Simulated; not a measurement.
## K2AlGaO4 (built on the sites of a database entry of KAlO2), mode at Γ of 210.2i cm⁻¹, pattern of space group no. 82: energy from the parent against largest atomic shift, fitted and tested on a withheld row

System: K2AlGaO4 (built on the sites of a database entry of KAlO2), mode at Γ of 210.2i cm⁻¹, pattern of space group no. 82, 2 K, 1 Ga, 1 Al and 4 O in the cell. Cell as run: a = 5.702, b = 5.702, c = 5.702 Å, angles 60.0, 60.0, 60.0°, 8 atoms. From the study “What K2AlGaO4 (built on the sites of a database entry of KAlO2) distorts into”.

Method: DFT LDA, scalar-relativistic, plane waves, PAW. Settings shared by all rows: cutoff 420 eV. Each path keeps the symmetry of its pattern, so a lower phase may lie along a pattern not tried. The starting cell was built on a prototype and not taken from a measurement, so the phase need not exist.

The table, with one value held back:

| largest atomic shift (Å) | energy from the parent (meV/atom) |
| --- | --- |
| 0 | 0.00 |
| 0.04 | -1.04 |
| 0.08 | -4.10 |
| 0.14 | -12.18 |
| 0.22 | -28.11 |
| 0.32 | ? |
| 0.45 | -79.12 |
| 0.6 | -83.56 |

What energy from the parent should the row at largest atomic shift = 0.32 Å hold? Fit a suitable law to the other rows.

**Law.** Measured from the parent, where it is zero, the energy is expanded in even powers of the amplitude, as for a mode whose two signs are alike. In symbols, E = c2 u² + c4 u⁴ + c6 u⁶, with energy from the parent in meV/atom.

**Fit.** Least squares on 6 rows gives c2 = -647.993, c4 = 1418.77 and c6 = -732.068.

| largest atomic shift (Å) | computed | fit | computed − fit |
| --- | --- | --- | --- |
| 0.04 | -1.04 | -1.033 | -0.007 |
| 0.08 | -4.10 | -4.089 | -0.011 |
| 0.14 | -12.18 | -12.161 | -0.019 |
| 0.22 | -28.11 | -28.122 | 0.012 |
| 0.45 | -79.12 | -79.119 | -0.001 |
| 0.6 | -83.56 | -83.560 | 0.000 |

The quadratic term is negative, so the parent is unstable along this mode; the fit's minimum lies at u = 0.544 Å, 86.5 meV/atom down.

**Prediction.** At largest atomic shift = 0.32 Å the law predicts -52.264 meV/atom. The computed value is -52.17 meV/atom, 0.094 above the prediction (0.2 % of it). The row lies between fitted rows, so this is an interpolation. The miss is 8.9 times the rms residual of the fit, 0.011.

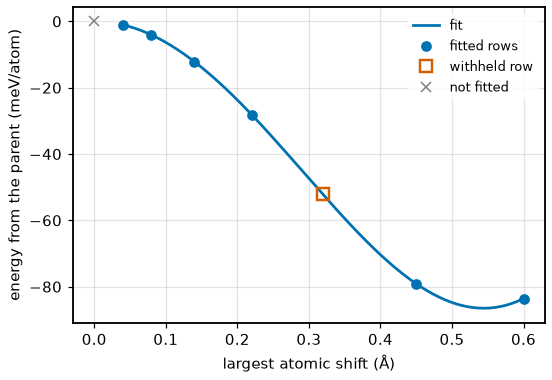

The rows, the fitted law and the withheld row.

Measured cost of this study's runs, whether or not they are used above (LDA, K2AlGaO4, cutoff 420 eV), all on 8 threads of Intel Xeon Platinum 8488C (Sapphire Rapids), shared host:

| run | atoms | k-mesh | q-mesh | runs | wall time |
| --- | --- | --- | --- | --- | --- |
| SCF | 8 | 4×4×4 | – | 10 | 0.74 to 2.5 s each |
| cell relaxation | 8 | 4×4×4 | – | 3 | 2.5 to 5.5 s each |
| DFPT phonons | 8 | 4×4×4 | – | 1 | 31 s |
| DFPT phonons | 8 | 4×4×4 | 4×4×4 | 1 | 5.3 min |
| SCF | 16 | 6×6×6 | – | 8 | 7.4 to 11 s each |
| cell relaxation | 16 | 6×6×6 | – | 1 | 89 s |

[Hosts, paths, dates, database ids (printed as entryN), source tags and the programs' standing remarks are cut or masked in the printed files.]
